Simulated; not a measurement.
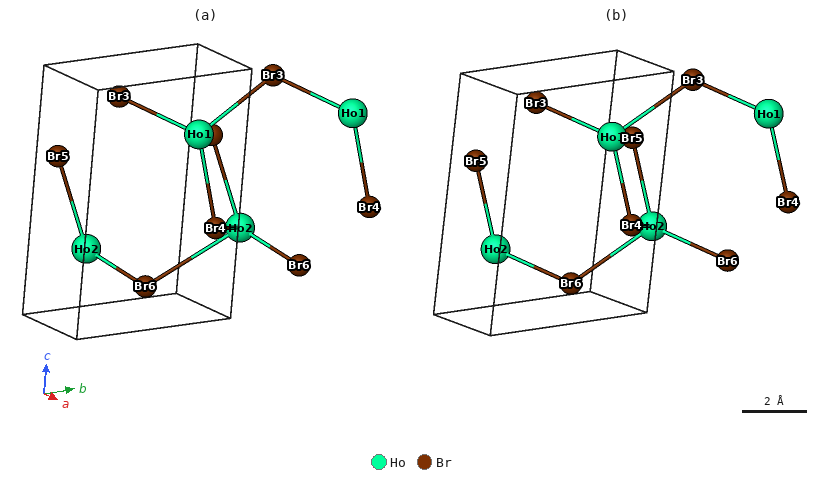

The structure of crystalline HoBr2 (a generated structure, set up in P1) (coarse preliminary run) before (left) and after (right) a relaxation, at one scale.

A ball-and-stick model of the cell of the calculation, reduced to other axes, repeated 1 × 2 × 1 with one cell outlined, seen slightly off an axis. Lengths and directions refer to the drawn axes.

Theory: DFT PBE, scalar-relativistic, plane waves, PAW; 4f electrons in the core of a trivalent norm-conserving potential. Settings: plane-wave cutoff 690 eV; k-point mesh 6 × 6 × 6; occupations gaussian; smearing width 0.2 eV; no spin polarisation; cell and atoms relaxed; force threshold 0.025 eV/Å; at most 60 steps.

Question: What changed between the two?

Answer: The run was cut off at its time limit before the relaxation converged, so the last structure is only a point on the way. The atom that moves furthest relative to the cell is Br6 (0.36 Å along [1 3 0]). Largest moves by element: Br 0.36 Å, Ho 0.31 Å. The drawn cell changes as follows: a 4.816 → 4.859 Å (+0.9 %), b 4.923 → 5.032 Å (+2.2 %), c 8.457 → 8.291 Å (−2.0 %), α 74.7° → 72.5°, β 76.9° → 73.6°, γ 61.8° → 60.1°; the volume changes by −2.3 %. Among the contacts that change: Ho2–Br6 3.563 → 3.179 Å, Br3–Br6 3.074 → 3.444 Å, Ho2–Br6 (another image) 2.672 → 3.030 Å, Br4–Br6 3.120 → 3.458 Å. Bond angles that change, for instance: Ho1–Br6–Ho2 127.2° → 111.2°, Ho1–Br6–Ho2 102.7° → 113.2°, Ho2–Br6–Ho2 118.0° → 107.5°. The space group stays P1 (No. 1). Over 2 geometry steps the energy falls by 0.745 eV per cell of the calculation. The largest force component goes from 1.5 to 0.078 eV/Å. Pressure: 2.49 GPa at the start and 1.12 GPa at the end. The run took 7.8 min on 1 thread of Arm Neoverse V1, on a shared host, peak memory 1.1 GiB.
